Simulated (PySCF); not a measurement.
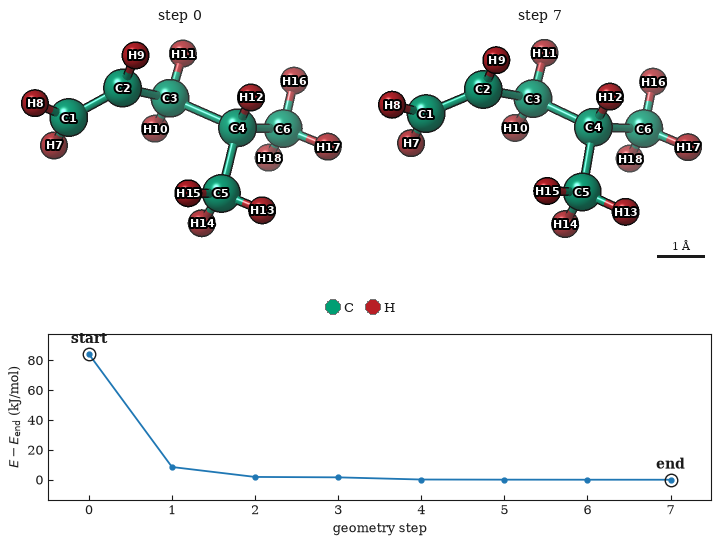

First and last geometry of a relaxation of C$_{6}$H$_{12}$, with the history of the run. The picture is a ball-and-stick view, seen at a tilt.

The start comes from MMFF94s. Its atoms were then displaced at random by about 0.03 Å.

The calculation used PBE0-D3(BJ)/def2-SVP geometry optimisation, gas phase (PySCF). 

### Read the history and describe the run.

It converged. The largest move after the best rigid fit is that of H9, 0.10 Å. Largest moves by element: H 0.10 Å, C 0.10 Å. Near-neighbour distances that change, for instance: C3–C4 1.681 → 1.536 Å, C4–C6 1.442 → 1.523 Å, C5–H13 1.023 → 1.101 Å, C5–H14 1.044 → 1.103 Å. Bond angles that change, for instance: C2–C1–H8 115.7° → 121.7°, C3–C4–C5 105.8° → 111.6°, C4–C5–H13 105.5° → 111.2°. The energy falls by 84.2 kJ/mol in 7 geometry steps. Cost: 62 s on 1 thread of Arm Neoverse V1 (shared host).

```
step  E − E(0), kJ/mol
   0              0.00
   1            -75.65
   2            -82.31
   3            -82.59
   4            -84.04
   5            -84.13
   6            -84.17
   7            -84.18
```
